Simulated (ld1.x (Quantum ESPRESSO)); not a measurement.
# Pseudopotential generation for lutetium: PAW, PBE, part 2 of 2

Task: generate the file, and judge it by its errors in other configurations, its logarithmic derivatives, its ghosts and its cutoff.

ld1.x (Quantum ESPRESSO) 7.5; PBE, scalar-relativistic. The steps go on from the part before.

### Step 3. Configuration tests

Input file Lu.test.in:

```
 &input
   title='Lu', zed=71., rel=1, dft='PBE', iswitch=2,
   config='[Xe] 4f14 5d1 6s2 6p0'
 /
 &test
   file_pseudo='Lu.UPF', nconf=8,
   configts(1)='4f14 5s2 5p6 5d1 6s2 6p0',
   configts(2)='4f14 5s2 5p6 5d1 6s1 6p0',
   configts(3)='4f14 5s2 5p6 5d1 6s0 6p0',
   configts(4)='4f14 5s2 5p6 5d0 6s0 6p0',
   configts(5)='4f14 5s2 5p5 5d1 6s2 6p0',
   configts(6)='4f14 5s2 5p6 5d0 6s2 6p1',
   configts(7)='4f14 5s2 5p6 5d1 6s0 6p1',
   configts(8)='4f14 5s2 5p6 5d0 6s2 6p0'
 /
```

The run is started by

```bash
$ ld1.x < Lu.test.in > Lu.test.out
```

Lu.test.out, the pseudopotential blocks, each with the warnings that came before it:

```text
     ---------------------- Testing the pseudopotential ----------------------

     Lu
     scalar relativistic calculation

     atomic number is 71.00   valence charge is 25.00
     dft =SLA  PW   PBX  PBC   lsd =0 sic =0 latt =0  beta=0.20 tr2=1.0E-14
     mesh =1271 r(mesh) = 100.71756 xmin = -7.00 dx = 0.01250

     n l     nl             e AE (Ry)        e PS (Ry)    De AE-PS (Ry)
     4 3     4F   1(14.00)       -0.70733       -0.70729       -0.00004
     1 0     5S   1( 2.00)       -4.48772       -4.48769       -0.00003
     2 1     5P   1( 6.00)       -2.32704       -2.32702       -0.00002
     3 2     5D   1( 1.00)       -0.12857       -0.12856       -0.00001
     2 0     6S   1( 2.00)       -0.34244       -0.34243       -0.00000
     3 1     6P   1( 0.00)       -0.09884       -0.09884        0.00000

     eps = 7.0E-15  iter =  9

     Etot =  -29126.697660 Ry,  -14563.348830 Ha, -396288.910042 eV
     Etotps = -1079.837290 Ry,    -539.918645 Ha,  -14691.934794 eV

     Ekin =     984.117558 Ry,     492.058779 Ha,   13389.601491 eV
     Encl =   -1992.732034 Ry,    -996.366017 Ha,  -27112.500533 eV
     Ehrt =     529.066617 Ry,     264.533308 Ha,    7198.318028 eV
     Ecxc =    -600.289431 Ry,    -300.144715 Ha,   -8167.353780 eV
     (Ecc =     -78.093490 Ry,     -39.046745 Ha,   -1062.516053 eV)

     ---------------------- End of pseudopotential test ----------------------

     ---------------------- Testing the pseudopotential ----------------------

     Lu
     [...]
     n l     nl             e AE (Ry)        e PS (Ry)    De AE-PS (Ry)
     4 3     4F   1(14.00)       -1.20018       -1.19989       -0.00029
     1 0     5S   1( 2.00)       -4.98116       -4.98102       -0.00014
     2 1     5P   1( 6.00)       -2.82057       -2.82047       -0.00010
     3 2     5D   1( 1.00)       -0.57837       -0.57837       -0.00001
     2 0     6S   1( 1.00)       -0.75043       -0.75044        0.00001
     3 1     6P   1( 0.00)       -0.44222       -0.44703        0.00481

     eps = 8.0E-15  iter =  9

     Etot =  -29126.156336 Ry,  -14563.078168 Ha, -396281.544964 eV
     Etotps = -1079.295773 Ry,    -539.647886 Ha,  -14684.567076 eV
     dEtot_ae =       0.541323 Ry
     dEtot_ps =       0.541517 Ry,   Delta E=      -0.000194 Ry

     [...]
     ---------------------- End of pseudopotential test ----------------------

     ---------------------- Testing the pseudopotential ----------------------

     Lu
     [...]
     n l     nl             e AE (Ry)        e PS (Ry)    De AE-PS (Ry)
     4 3     4F   1(14.00)       -1.78679       -1.78854        0.00174
     1 0     5S   1( 2.00)       -5.56918       -5.57081        0.00163
     2 1     5P   1( 6.00)       -3.40536       -3.40645        0.00109
     3 2     5D   1( 1.00)       -1.10711       -1.10777        0.00066
     2 0     6S   1( 0.00)       -1.21097       -1.21120        0.00024
     3 1     6P   1( 0.00)       -0.83773       -0.86561        0.02789  !

     eps = 5.2E-15  iter = 10

     Etot =  -29125.180370 Ry,  -14562.590185 Ha, -396268.266270 eV
     Etotps = -1078.319371 Ry,    -539.159685 Ha,  -14671.282447 eV
     dEtot_ae =       1.517289 Ry
     dEtot_ps =       1.517920 Ry,   Delta E=      -0.000630 Ry

     [...]
     ---------------------- End of pseudopotential test ----------------------

     ---------------------- Testing the pseudopotential ----------------------

     Lu
     [...]
     n l     nl             e AE (Ry)        e PS (Ry)    De AE-PS (Ry)
     4 3     4F   1(14.00)       -2.66105       -2.68186        0.02081  !
     1 0     5S   1( 2.00)       -6.44622       -6.46296        0.01675  !
     2 1     5P   1( 6.00)       -4.26010       -4.27154        0.01143  !
     3 2     5D   1( 0.00)       -1.84397       -1.85160        0.00763  !
     2 0     6S   1( 0.00)       -1.80314       -1.80628        0.00314
     3 1     6P   1( 0.00)       -1.33444       -1.47775        0.14331  !

     eps = 4.9E-15  iter = 10

     Etot =  -29123.713530 Ry,  -14561.856765 Ha, -396248.308892 eV
     Etotps = -1076.848652 Ry,    -538.424326 Ha,  -14651.272303 eV
     dEtot_ae =       2.984130 Ry
     dEtot_ps =       2.988638 Ry,   Delta E=      -0.004508 Ry

     [...]
     ---------------------- End of pseudopotential test ----------------------

     Warning: n=4, l=3 expected 0 nodes, found 1
     ---------------------- Testing the pseudopotential ----------------------

     Lu
     [...]
     n l     nl             e AE (Ry)        e PS (Ry)    De AE-PS (Ry)
     4 3     4F   1(14.00)       -1.59787       -1.61898        0.02110  !
     1 0     5S   1( 2.00)       -5.35678       -5.37115        0.01437  !
     2 1     5P   1( 5.00)       -3.15549       -3.16405        0.00856  !
     3 2     5D   1( 1.00)       -0.77506       -0.77950        0.00445
     2 0     6S   1( 2.00)       -0.85742       -0.85796        0.00054
     3 1     6P   1( 0.00)       -0.50432       -0.56144        0.05712  !

     eps = 9.0E-15  iter = 15

     Etot =  -29123.975205 Ry,  -14561.987603 Ha, -396251.869165 eV
     Etotps = -1077.107435 Ry,    -538.553718 Ha,  -14654.793223 eV
     dEtot_ae =       2.722454 Ry
     dEtot_ps =       2.729855 Ry,   Delta E=      -0.007401 Ry

     [...]
     ---------------------- End of pseudopotential test ----------------------

     ---------------------- Testing the pseudopotential ----------------------

     Lu
     [...]
     n l     nl             e AE (Ry)        e PS (Ry)    De AE-PS (Ry)
     4 3     4F   1(14.00)       -0.93694       -0.90109       -0.03585  !
     1 0     5S   1( 2.00)       -4.72243       -4.68765       -0.03479  !
     2 1     5P   1( 6.00)       -2.55060       -2.51582       -0.03478  !
     3 2     5D   1( 0.00)       -0.27421       -0.25478       -0.01944  !
     2 0     6S   1( 2.00)       -0.44073       -0.42917       -0.01156  !
     3 1     6P   1( 1.00)       -0.15989       -0.16128        0.00139

     eps = 2.9E-15  iter = 22

     Etot =  -29126.628066 Ry,  -14563.314033 Ha, -396287.963167 eV
     Etotps = -1079.774606 Ry,    -539.887303 Ha,  -14691.081934 eV
     dEtot_ae =       0.069594 Ry
     dEtot_ps =       0.062684 Ry,   Delta E=       0.006910 Ry

     [...]
     ---------------------- End of pseudopotential test ----------------------

     ---------------------- Testing the pseudopotential ----------------------

     Lu
     [...]
     n l     nl             e AE (Ry)        e PS (Ry)    De AE-PS (Ry)
     4 3     4F   1(14.00)       -1.30701       -1.25284       -0.05417  !
     1 0     5S   1( 2.00)       -5.08955       -5.03853       -0.05102  !
     2 1     5P   1( 6.00)       -2.92704       -2.87804       -0.04900  !
     3 2     5D   1( 1.00)       -0.65993       -0.63267       -0.02726  !
     2 0     6S   1( 0.00)       -0.81108       -0.79511       -0.01597  !
     3 1     6P   1( 1.00)       -0.49521       -0.49622        0.00101

     eps = 4.0E-15  iter = 22

     Etot =  -29125.844210 Ry,  -14562.922105 Ha, -396277.298270 eV
     Etotps = -1078.994172 Ry,    -539.497086 Ha,  -14680.463585 eV
     dEtot_ae =       0.853449 Ry
     dEtot_ps =       0.843118 Ry,   Delta E=       0.010331 Ry

     [...]
     ---------------------- End of pseudopotential test ----------------------

     ---------------------- Testing the pseudopotential ----------------------

     Lu
     [...]
     n l     nl             e AE (Ry)        e PS (Ry)    De AE-PS (Ry)
     4 3     4F   1(14.00)       -1.35774       -1.36641        0.00867  !
     1 0     5S   1( 2.00)       -5.14269       -5.14947        0.00678  !
     2 1     5P   1( 6.00)       -2.97040       -2.97501        0.00461
     3 2     5D   1( 0.00)       -0.67506       -0.67719        0.00214
     2 0     6S   1( 2.00)       -0.81217       -0.81264        0.00047
     3 1     6P   1( 0.00)       -0.48209       -0.49970        0.01761  !

     eps = 8.5E-15  iter =  8

     Etot =  -29126.311403 Ry,  -14563.155701 Ha, -396283.654753 eV
     Etotps = -1079.450349 Ry,    -539.725174 Ha,  -14686.670184 eV
     dEtot_ae =       0.386257 Ry
     dEtot_ps =       0.386942 Ry,   Delta E=      -0.000685 Ry

     [...]
     ---------------------- End of pseudopotential test ----------------------
```

Energies count from the reference configuration 4f14 5s2 5p6 5d1 6s2 6p0; the error is all-electron less pseudo. A star marks tests that logged a warning. The frozen-core shift comes from a second all-electron run, not shown, with the core orbitals held at their reference shape; it is that run's ΔE less the relaxed one.

| valence configuration | charge | ΔE all-electron (eV) | error AE − PS (meV) | frozen-core shift (meV) |
| --- | --- | --- | --- | --- |
| 4f14 5s2 5p6 5d1 6s1 6p0 | +1 | 7.365 | -2.6 | +2.7 |
| 4f14 5s2 5p6 5d1 6s0 6p0 | +2 | 20.644 | -8.6 | +7.3 |
| 4f14 5s2 5p6 5d0 6s0 6p0 | +3 | 40.601 | -61 | +12 |
| 4f14 5s2 5p5 5d1 6s2 6p0 * | +1 | 37.041 | -101 | +42 |
| 4f14 5s2 5p6 5d0 6s2 6p1 | 0 | 0.947 | +94 | -1.5 |
| 4f14 5s2 5p6 5d1 6s0 6p1 | +1 | 11.612 | +141 | +3.9 |
| 4f14 5s2 5p6 5d0 6s2 6p0 | +1 | 5.255 | -9.3 | +0.1 |

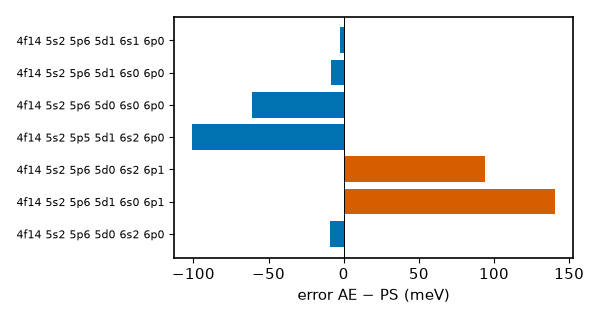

Error of the potential in each test configuration.

### Step 4. Scattering by logarithmic derivatives

Taken from the files of the generation run. The phase is arctan(r·u′/u) with u = r·R, unwrapped, with energies in Ry. A pole is an energy at which the radial function vanishes at the test radius. The pseudo phase is shifted by a multiple of π to meet the all-electron one at the reference energy. Levels narrower than the energy grid can be missing from the poles. Left out: s, p, where the overlap operator is not positive , so their phases aren't trusted. The last column is the largest difference on the grid between −1 and +1 Ry.

| channel | radius (bohr) | reference (Ry) | poles AE | poles PS | window around the reference with phases within 0.05 rad (Ry) | largest difference near zero (rad) |
| --- | --- | --- | --- | --- | --- | --- |
| d | 2.84 | -0.13 | 0.60 | 0.60 | the whole range | 0.000 |
| f | 2.84 | -0.71 | -0.69, 3.66 | -0.69, 3.66 | the whole range | 0.001 |

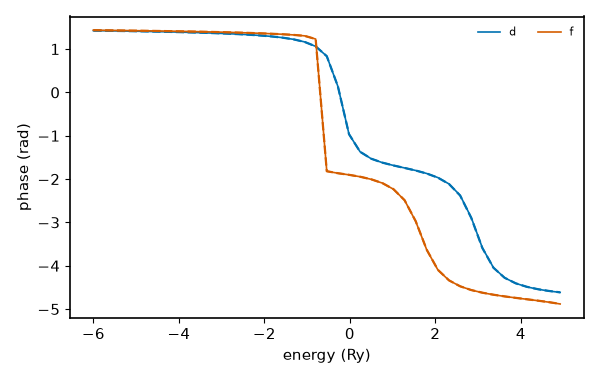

All-electron (solid) and pseudo (dashed) phases against energy.

### Step 5. Plane-wave convergence, by spherical Bessel functions

This step uses the generator's waves and projectors in a separate script. Basis: spherical Bessel functions vanishing at 20 bohr, q² up to the cutoff; potential fixed at the reference.

No cutoffs are read. The overlap operator is not positive in s, p (lowest eigenvalue -12.374), so the test is not defined there. The ghost test is not conclusive.

### Step 6. Outcome

This closing draws on all 2 parts.

```
                                                quantity                                   value
                                                 cutoffs                          not determined
                                            bound ghosts                          not determined
                            largest test error (AE − PS)  +141 meV, for 4f14 5s2 5p6 5d1 6s0 6p1
largest phase difference near zero energy, channels read                               0.001 rad
         lowest eigenvalue of the overlap (Bessel basis)                             -12.374 (p)
               density cutoff estimated by the generator                                 1613 Ry
```

**Reading.** The overlap operator is not positive definite in s, p, so a plane-wave run would break down once the basis is large enough. By total energies transferability is poor: the largest error is 141 meV on 11.6 eV, for 4f14 5s2 5p6 5d1 6s0 6p1. Freezing the core alone would shift it much less, so the error comes from the pseudisation. No cutoffs are read. Ghosts could not be judged. Near zero energy the phases of the channels with partial waves that could be evaluated agree within 0.001 rad. All of this concerns the isolated atom, not yet a solid.

Run time: the calculation behind this took 4 s of wall time on one thread of Arm Neoverse V2. The machine was shared with other jobs.
